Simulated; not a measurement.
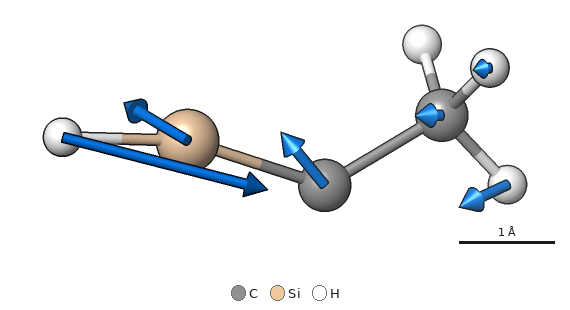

This is a relaxation of C2H4Si. The starting structure is drawn; blue arrows show the displacements, at their true length. The two geometries are superimposed by the best rigid fit.

The picture is a ball-and-stick view, seen at a tilt.

The calculation used RKS PBE0-D4/def2-TZVP.

The input:
```yaml
crystal:
  periodic: [false, false, false]
  atoms:
    - {symbol: C, position_ang: [-0.748770, 0.727480, -0.292790]}
    - {symbol: C, position_ang: [-0.083620, -0.617090, -0.273690]}
    - {symbol: Si, position_ang: [1.287880, -1.234870, 0.506400]}
    - {symbol: H, position_ang: [-1.603040, 0.663370, -0.967050]}
    - {symbol: H, position_ang: [-0.092600, 1.517980, -0.658960]}
    - {symbol: H, position_ang: [-1.121490, 1.021920, 0.689380]}
    - {symbol: H, position_ang: [2.361640, -2.078790, 0.996710]}
basis:
  gaussian: {orbitals: def2-TZVP}
hamiltonian: {xc: pbe0, dispersion: d4}
relax: {f_tol: 0.005, max_steps: 200}
```

Launched with:
```bash
dft run in.yaml --threads 2 --pin off --events-out ev --progress --plain --max-ram 4352MiB
```

**What happened in the run?**

The atom that moves furthest after the best rigid fit is H7 (2.25 Å). By element the largest moves are H 2.25 Å, Si 1.08 Å, C 0.77 Å. Near-neighbour distances that change, for instance: C2–H7 3.119 → 1.120 Å, Si3–H7 1.451 → 2.112 Å, C1–C2 1.500 → 1.488 Å, C1–H4 1.090 → 1.095 Å. New bonds form: C2–H7 (3.12 → 1.12 Å). Bonds break: Si3–H7 (1.45 → 2.11 Å). Bond angles that change, for instance: C1–C2–Si3 133.7° → 150.5°, C2–C1–H4 107.6° → 111.6°. Groups turn about C1–C2 by about 60°. After 28 accepted moves (29 points after the start) the energy has fallen by 2.233 eV. The largest force component goes from 2.2 to 0.0015 eV/Å. The line search rejected the trial step at point 19 of the run.

The PBE0-D4/def2-TZVP relaxation behind this (7 atoms in its input) took 54 s (wall time) on 2 threads of Arm Neoverse V1. The host was shared, and the program was a development build.
